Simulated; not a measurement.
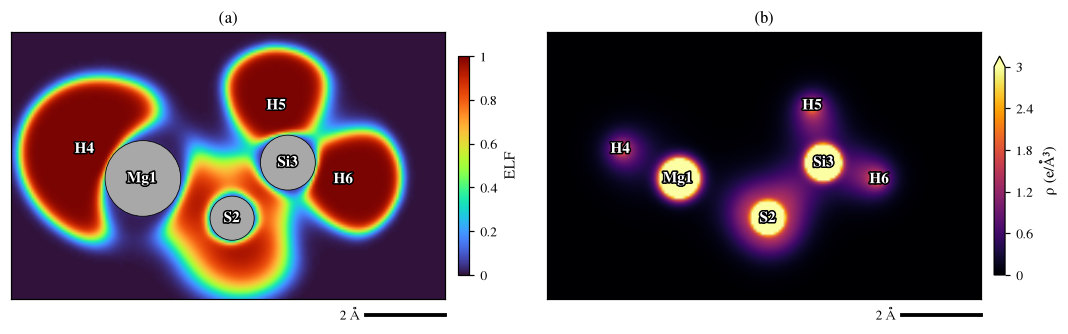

Figure 1: H₃MgSSi (SMILES [MgH][S+]=[SiH2]) (charge +1). (a) electron localisation function; (b) total electron density on the molecular plane. Grey discs cover the atomic cores in the ELF map.

Geometry: r2SCAN-D4/def2-SVP.

Method: isolated molecule in a Gaussian basis; Kohn-Sham density functional theory, functional PBE0.

```yaml
atoms:
  - { symbol: Mg, position_ang: [0.8572, -3.2834, 0.2075] }
  - { symbol: S, position_ang: [-0.9719, -3.2442, -1.4799] }
  - { symbol: Si, position_ang: [-2.1590, -1.6473, -1.2208] }
  - { symbol: H, position_ang: [2.0526, -3.2429, 1.3673] }
  - { symbol: H, position_ang: [-1.9503, -0.6381, -0.1549] }
  - { symbol: H, position_ang: [-3.3019, -1.4653, -2.1393] }
```

Q: Read the bonding off the picture.

A:
- Atoms in the plane: Mg, S, Si and H.
- Si–S (2.01 Å): ρ at the midpoint is about 0.98 e/Å³; the ELF peaks at about 0.85 between the atoms, as expected for localised, covalent bonding.
- Mg–S (2.49 Å): the density is about 0.36 e/Å³ at the midpoint; the ELF peaks at about 0.90 in the valence shell of S, 1.0 Å from its nucleus, and falls to about 0.05 next to Mg (a largely ionic contact).
- Si–H (1.48 Å): the density is about 0.87 e/Å³ at the midpoint; the ELF climbs to about 1 towards the hydrogen, as it does in any bond to H.
- Mg–H (1.67 Å): the density is about 0.41 e/Å³ at the midpoint; the ELF climbs to about 1 towards the hydrogen.

Time and hardware: the run behind this (6 atoms in its input) took 11 s (wall time) on one thread of Intel Xeon at 2.5 GHz (Skylake/Cascade Lake). Launch command: `dft run input.yaml --threads 1 --pin off --max-ram 2610MiB --events-out events.jsonl --progress --plain --runs-dir runs`. The host was shared, and the program was a development build.
